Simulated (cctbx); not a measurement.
# Bonding in the diffraction of Ba₃PbO

Ba₃PbO, cubic, space group Pm3̄m (No. 221); a = 5.534 Å. Static structure factors of the conventional cell, from a PBE density from GPAW (a 550 eV cutoff and 4 × 4 × 4 k-points), are set against those of free spherical atoms at the same places. The cell and the atoms were relaxed with PBE first.

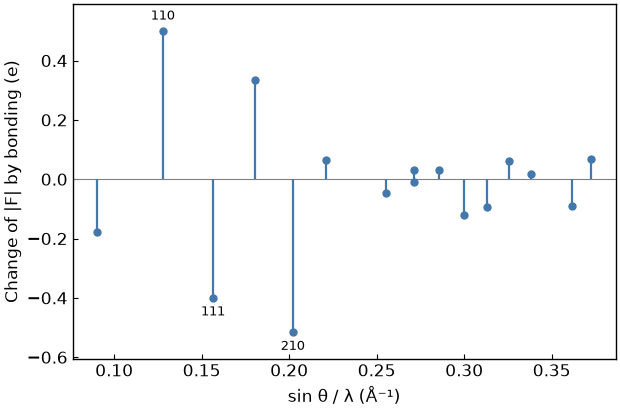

Among the reflections shown the largest change is on 210: |F| goes from 19.32 to 18.80 e, a change of −2.7 %. Past 0.26 Å⁻¹ no reflection shown changes by more than 0.12 e. Bonding rearranges the outer electrons, which are spread out and therefore scatter to small angles alone.

Whether Ba₃PbO takes this structure at room conditions isn't tested here.

Unless a measurement is named, the values are calculated.

Measured cost of this study's runs, whether or not they are used above (Ba3PbO), on shared hosts:

| program | run | level | atoms | k-mesh | cutoff | hardware | wall time |
| --- | --- | --- | --- | --- | --- | --- | --- |
| GPAW | SCF and density | PBE | 5 | 4×4×4 | 550 eV | 4 MPI ranks of Intel Xeon 6975P-C (Granite Rapids) | 9.5 s |
| cctbx | structure factors | – | – | – | – | 1 thread of Intel Xeon 6975P-C (Granite Rapids) | 0.25 s |

Each time is that of one step. Some steps read the files of earlier runs, which need not all be listed here.
